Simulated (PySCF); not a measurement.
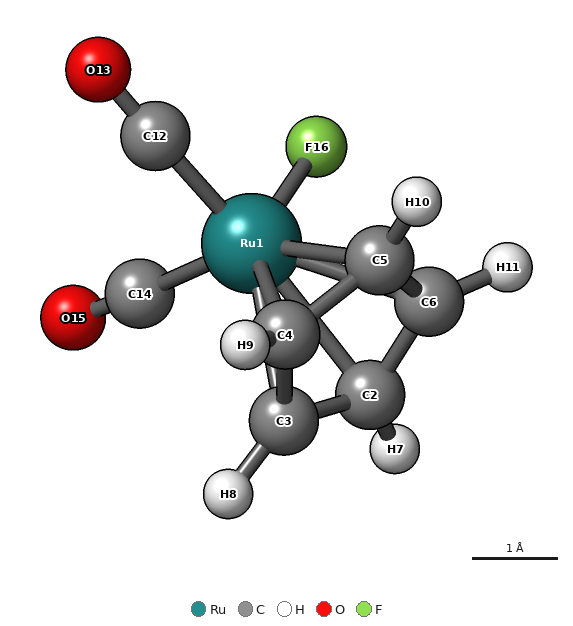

The structure as given in the input (ball-and-stick view, seen at a tilt; atoms are numbered from 1 in the order of the input). Sticks mark near contacts. Bond lengths as drawn: C–C 1.39 to 1.56 Å, C–H 1.01 to 1.11 Å, C–O 1.09 to 1.11 Å, C–Ru 1.81 to 2.28 Å and F–Ru 1.94 Å.

Geometry relaxation, with input and output: C7H5FO2Ru

System: C7H5FO2Ru (RuCp(CO)2F).
Method: PBE0-D3(BJ)/def2-SVP geometry optimisation, gas phase (PySCF 2.14.0).

It belongs to a series of runs on one base structure; here: ligand: Me to F.

Input:
```
{"job": {"xc": "PBE0", "basis": "def2-SVP", "d3": "d3bj", "grid": 1, "maxiter": 30, "shake": 0.03, "kind": "geom"}, "charge": 0, "multiplicity": 1}
Ru     0.044240    -0.104880    -0.796870
C     -1.287600     0.069990     1.048290
C     -0.295990     1.054110     1.124780
C      1.110210     0.387790     1.142270
C      0.738080    -1.039930     1.032540
C     -0.667810    -1.176700     1.037330
H     -2.297500     0.264720     1.199010
H     -0.331980     2.131910     1.331900
H      1.968200     0.846900     1.413650
H      1.465680    -1.814100     1.242570
H     -1.201590    -2.149020     1.087310
C      1.477130    -0.108160    -1.910110
O      2.308900    -0.130930    -2.610320
C     -0.851900     1.233200    -1.909020
O     -1.309260     1.985790    -2.582480
F     -0.903160    -1.484640    -1.784420
```

The first line tells a small driver script what to run in PySCF; the rest is the geometry in Å.

Run on 1 CPU thread, shared host.

Command:
```bash
OMP_NUM_THREADS=1 python <driver script> task.json out
```

What the program printed:
```
step   0  E = -614.01578239  max force = 0.160606
step   1  E = -614.05977947  max force = 0.028943
step   2  E = -614.06496409  max force = 0.010249
step   3  E = -614.06729811  max force = 0.011826
step   4  E = -614.06784896  max force = 0.006274
step   5  E = -614.06802537  max force = 0.001308
step   6  E = -614.06806882  max force = 0.001898
step   7  E = -614.06809842  max force = 0.001823
step   8  E = -614.06810863  max force = 0.000584
step   9  E = -614.06811310  max force = 0.000752
step  10  E = -614.06811396  max force = 0.001658
step  11  E = -614.06812115  max force = 0.001479
step  12  E = -614.06813112  max force = 0.000673
step  13  E = -614.06813726  max force = 0.000469
step  14  E = -614.06813814  max force = 0.000327
optimisation converged
```

Trajectory as extended XYZ (Å, eV, eV/Å), 7 of the 15 frames kept, from step=0 to step=14:
```
16
Properties=species:S:1:pos:R:3:forces:R:3 step=0 energy=-16708.22048
Ru    0.0442   -0.1049   -0.7969   -2.2028   2.8474   0.8870
C    -1.2876    0.0700    1.0483    1.0846  -0.0009   0.3568
C    -0.2960    1.0541    1.1248    5.1015   0.1136   0.2023
C     1.1102    0.3878    1.1423   -8.2587  -2.0232  -1.3109
C     0.7381   -1.0399    1.0325    1.6207   0.9957   1.3423
C    -0.6678   -1.1767    1.0373   -0.0086  -1.7287   0.4618
H    -2.2975    0.2647    1.1990   -2.1169   0.2163  -0.1527
H    -0.3320    2.1319    1.3319   -0.5628  -0.2106  -0.4453
H     1.9682    0.8469    1.4137    3.2253   1.5202   0.5021
H     1.4657   -1.8141    1.2426   -0.0093  -0.4738  -0.3473
H    -1.2016   -2.1490    1.0873    0.3648   0.6045  -0.4331
C     1.4771   -0.1082   -1.9101   -5.5596  -0.1900   4.5176
O     2.3089   -0.1309   -2.6103    6.6611  -0.0658  -5.3960
C    -0.8519    1.2332   -1.9090    2.6592  -3.8443   2.6559
O    -1.3093    1.9858   -2.5825   -1.8624   2.9077  -2.2719
F    -0.9032   -1.4846   -1.7844   -0.1360  -0.6682  -0.5685
16
Properties=species:S:1:pos:R:3:forces:R:3 step=2 energy=-16709.55878
Ru   -0.0068   -0.0757   -0.7671   -0.5270  -0.0930  -0.2601
C    -1.2859    0.0811    1.0921    0.0716   0.0050   0.1021
C    -0.2192    1.0485    1.1076   -0.1139   0.4508   0.1623
C     1.0186    0.3747    1.1127    0.4372  -0.0695   0.4180
C     0.7441   -1.0365    1.1059    0.0358  -0.2606   0.3562
C    -0.6693   -1.1979    1.0935    0.2593   0.1337   0.2166
H    -2.3586    0.2827    1.1623    0.2042  -0.0216  -0.1964
H    -0.2855    2.1295    1.2064   -0.3053   0.0805  -0.1522
H     1.9881    0.8657    1.2676   -0.1890  -0.2442  -0.2735
H     1.4815   -1.8262    1.2311   -0.0175  -0.0803  -0.2217
H    -1.1916   -2.1512    1.0515   -0.0226  -0.0366  -0.1273
C     1.4826   -0.1013   -1.8963    0.1038  -0.0651  -0.0958
O     2.4000   -0.1073   -2.5832   -0.1577   0.0269   0.1798
C    -0.8452    1.1898   -1.8425    0.0891   0.1864  -0.1366
O    -1.3648    1.9916   -2.4708   -0.0430   0.0007   0.0384
F    -0.9223   -1.5012   -1.8045    0.1750  -0.0131  -0.0096
16
Properties=species:S:1:pos:R:3:forces:R:3 step=5 energy=-16709.64208
Ru   -0.0451   -0.0799   -0.7558   -0.0431  -0.0673  -0.0244
C    -1.2614    0.0893    1.1287    0.0213  -0.0158   0.0340
C    -0.2047    1.0672    1.1189   -0.0270   0.0071  -0.0227
C     1.0365    0.3753    1.1135   -0.0385  -0.0270  -0.0126
C     0.7580   -1.0388    1.1280    0.0347   0.0233   0.0094
C    -0.6499   -1.1911    1.1388   -0.0503  -0.0065  -0.0397
H    -2.3304    0.2893    1.1410   -0.0161   0.0138   0.0107
H    -0.3408    2.1477    1.1395    0.0391   0.0033   0.0135
H     2.0235    0.8318    1.1362    0.0396   0.0284   0.0047
H     1.4897   -1.8441    1.1472    0.0077   0.0144  -0.0178
H    -1.1803   -2.1391    1.0558    0.0046  -0.0009   0.0201
C     1.4480   -0.1180   -1.8755   -0.0124   0.0236   0.0181
O     2.3931   -0.1199   -2.5204    0.0102  -0.0053   0.0007
C    -0.8702    1.2051   -1.8218    0.0226  -0.0401   0.0240
O    -1.3918    2.0272   -2.4221   -0.0072   0.0585  -0.0248
F    -0.9084   -1.5359   -1.7856    0.0152  -0.0095   0.0068
16
Properties=species:S:1:pos:R:3:forces:R:3 step=7 energy=-16709.64407
Ru   -0.0615   -0.0889   -0.7591   -0.0389   0.0244   0.0276
C    -1.2551    0.0929    1.1482    0.0015  -0.0033  -0.0246
C    -0.1970    1.0682    1.1150    0.0099   0.0173  -0.0111
C     1.0428    0.3750    1.0950    0.0097  -0.0135  -0.0302
C     0.7635   -1.0377    1.1156   -0.0022  -0.0033  -0.0061
C    -0.6463   -1.1884    1.1470    0.0115  -0.0144   0.0045
H    -2.3233    0.2990    1.1768    0.0073  -0.0080   0.0086
H    -0.3234    2.1498    1.1367    0.0042   0.0018   0.0043
H     2.0313    0.8322    1.0989   -0.0034   0.0046   0.0083
H     1.4971   -1.8414    1.1150   -0.0041  -0.0040   0.0119
H    -1.1777   -2.1367    1.0789   -0.0044  -0.0008   0.0080
C     1.4288   -0.1255   -1.8795   -0.0937   0.0007   0.0651
O     2.3781   -0.1281   -2.5168    0.0902   0.0032  -0.0631
C    -0.8828    1.2048   -1.8184    0.0315  -0.0349   0.0026
O    -1.3865    2.0444   -2.4103   -0.0206   0.0355  -0.0126
F    -0.9224   -1.5535   -1.7766    0.0016  -0.0052   0.0067
16
Properties=species:S:1:pos:R:3:forces:R:3 step=9 energy=-16709.64447
Ru   -0.0780   -0.0944   -0.7602    0.0083   0.0123  -0.0040
C    -1.2417    0.0989    1.1645    0.0032   0.0155  -0.0138
C    -0.1807    1.0710    1.1077    0.0164  -0.0048   0.0105
C     1.0561    0.3725    1.0713    0.0114   0.0151  -0.0035
C     0.7726   -1.0389    1.1052   -0.0113  -0.0018  -0.0109
C    -0.6372   -1.1842    1.1604    0.0151  -0.0096   0.0181
H    -2.3085    0.3081    1.2127    0.0055  -0.0044   0.0028
H    -0.2989    2.1535    1.1299   -0.0136   0.0000  -0.0043
H     2.0456    0.8284    1.0602   -0.0109  -0.0105  -0.0012
H     1.5033   -1.8450    1.0972   -0.0038  -0.0056   0.0104
H    -1.1729   -2.1313    1.1111   -0.0036   0.0013  -0.0045
C     1.4022   -0.1329   -1.8922    0.0353  -0.0101  -0.0309
O     2.3502   -0.1334   -2.5339   -0.0387   0.0044   0.0206
C    -0.8999    1.2038   -1.8135   -0.0178   0.0331  -0.0067
O    -1.3970    2.0552   -2.3956    0.0104  -0.0356   0.0152
F    -0.9495   -1.5654   -1.7582   -0.0061   0.0006   0.0024
16
Properties=species:S:1:pos:R:3:forces:R:3 step=12 energy=-16709.64496
Ru   -0.0932   -0.0982   -0.7590    0.0346  -0.0091  -0.0081
C    -1.2186    0.1090    1.1848    0.0054  -0.0071   0.0112
C    -0.1548    1.0760    1.1036    0.0033   0.0021   0.0081
C     1.0781    0.3715    1.0468   -0.0133   0.0044   0.0153
C     0.7886   -1.0386    1.0959    0.0010   0.0033  -0.0015
C    -0.6198   -1.1769    1.1795   -0.0131   0.0041   0.0011
H    -2.2835    0.3214    1.2541   -0.0026   0.0060  -0.0010
H    -0.2711    2.1588    1.1223    0.0022   0.0001  -0.0049
H     2.0688    0.8222    1.0168    0.0106   0.0006  -0.0074
H     1.5143   -1.8494    1.0845    0.0018   0.0031  -0.0037
H    -1.1619   -2.1211    1.1468    0.0031  -0.0010  -0.0043
C     1.3654   -0.1435   -1.9191    0.0086   0.0021  -0.0119
O     2.3012   -0.1417   -2.5781   -0.0182  -0.0052   0.0034
C    -0.9279    1.1995   -1.8018   -0.0131  -0.0127   0.0125
O    -1.4322    2.0492   -2.3794   -0.0055   0.0057  -0.0064
F    -0.9878   -1.5721   -1.7315   -0.0047   0.0038  -0.0024
16
Properties=species:S:1:pos:R:3:forces:R:3 step=14 energy=-16709.64515
Ru   -0.0881   -0.0967   -0.7582    0.0032   0.0027   0.0054
C    -1.2214    0.1081    1.1821    0.0024  -0.0026   0.0016
C    -0.1579    1.0758    1.1070    0.0002   0.0024  -0.0015
C     1.0755    0.3724    1.0544    0.0035  -0.0010   0.0000
C     0.7867   -1.0380    1.0989    0.0010  -0.0006  -0.0003
C    -0.6221   -1.1776    1.1763   -0.0005   0.0038  -0.0007
H    -2.2866    0.3208    1.2462    0.0010   0.0008   0.0000
H    -0.2753    2.1585    1.1249    0.0035   0.0004   0.0000
H     2.0667    0.8229    1.0270   -0.0001   0.0003  -0.0014
H     1.5135   -1.8477    1.0884    0.0002  -0.0001  -0.0014
H    -1.1631   -2.1223    1.1375    0.0007  -0.0003   0.0010
C     1.3713   -0.1419   -1.9174   -0.0168   0.0026   0.0099
O     2.3056   -0.1429   -2.5780    0.0103  -0.0032  -0.0153
C    -0.9255    1.1985   -1.8023   -0.0034  -0.0073  -0.0015
O    -1.4328    2.0442   -2.3830   -0.0041   0.0034   0.0019
F    -0.9808   -1.5680   -1.7371   -0.0012  -0.0011   0.0023
```

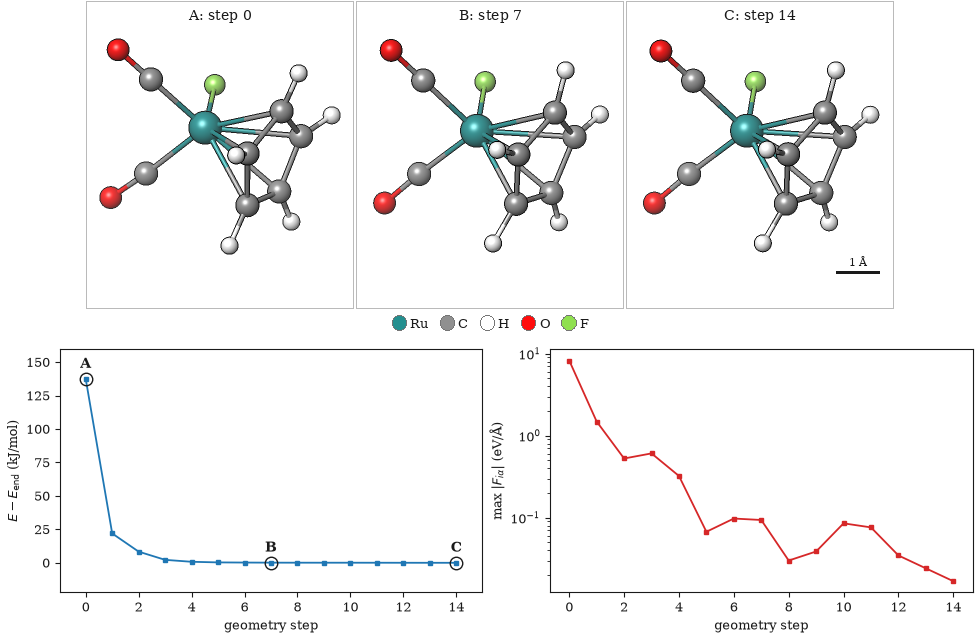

Frames of the relaxation (ball-and-stick view, seen at a tilt) above the curves, on which the letters mark them (steps are counted from 0).

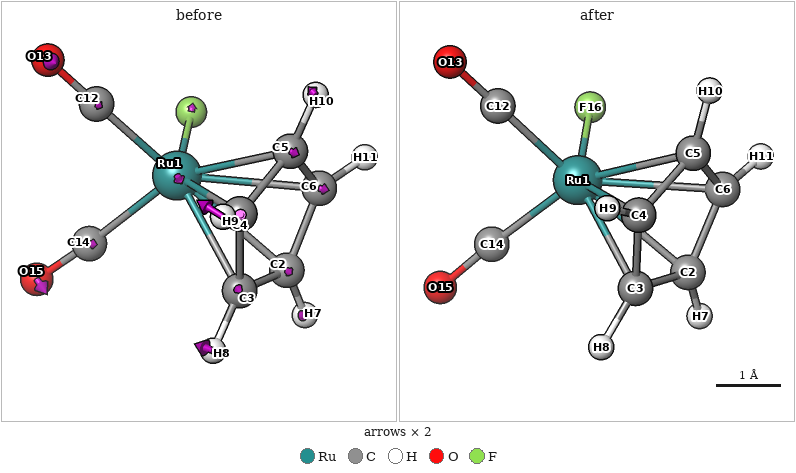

Before (left) and after (right) the relaxation, at one scale (ball-and-stick view, seen at a tilt). The pink arrows give the displacements, magnified 2 times. The atom that moves furthest after the best rigid fit is H9 (0.27 Å). Largest moves by element: H 0.27 Å, O 0.20 Å, C 0.10 Å, Ru 0.10 Å, F 0.08 Å. Among the contacts that change: C3–C4 1.556 → 1.421 Å, Ru1–C14 1.957 → 1.862 Å, Ru1–C5 2.169 → 2.258 Å, C4–H9 1.010 → 1.089 Å. Among the angles that change: Ru1–C4–H9 136.7° → 123.2°, Ru1–C2–H7 134.3° → 124.1°, C4–C3–H8 116.6° → 125.9°. Over 14 geometry steps the energy falls by 137.5 kJ/mol. Largest force component: 8.3 eV/Å at the start, 0.017 eV/Å at the end. (Atoms are counted from 1 in the order of the input.)

Summary:

| quantity | value |
| --- | --- |
| outcome | converged |
| total energy | −614.068138 hartree |
| dipole moment | 5.07 D |
| point group | Cs |
| wall time | 6.8 min |
| peak memory | 0.93 GiB |

The run takes a singlet; with an open-shell metal another spin state may lie lower.

Hardware used: one thread of Arm Neoverse V1. The machine was shared with other jobs.
